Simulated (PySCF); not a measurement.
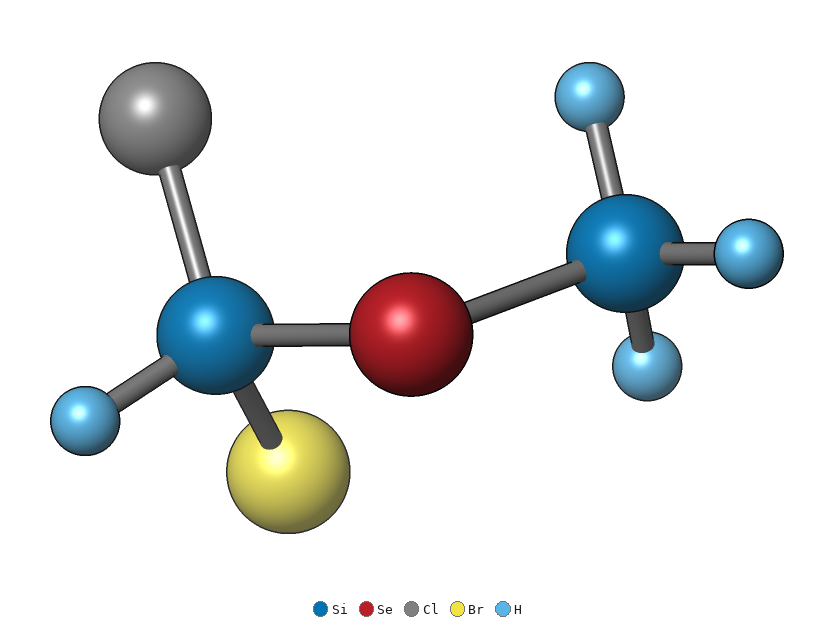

Computed geometry: GFN2-xTB optimisation. No frequency run is at hand to confirm it as a minimum. Method: B3LYP/def2-SVPD, gas phase (PySCF 2.14.0). Excitations: vertical, linear response.

What does the calculation give?

The species is BrClH4SeSi2 (`[SiH3][Se][Si@@H](Cl)Br`).
- dipole moment: 1.17 D
- HOMO energy (Kohn–Sham orbital): −7.04 eV
- LUMO energy (Kohn–Sham orbital): −1.13 eV
- HOMO–LUMO gap: 5.91 eV
- mean static polarisability: 117.0 bohr³
- lowest vertical singlet excitation: 4.88 eV
- its oscillator strength: 0.001
- brightest of the 8 lowest singlets: 6.20 eV
- its oscillator strength: 0.06

The geometry is semi-empirical. Around Br, Se, Si such bond lengths and angles can be off by a tenth of an ångström or more and by several degrees, and values that hang on the shape move with them.

The TDDFT B3LYP/def2-SVPD run behind this (9 atoms in its input) took 32 s (wall time) on one thread (processor not recorded).
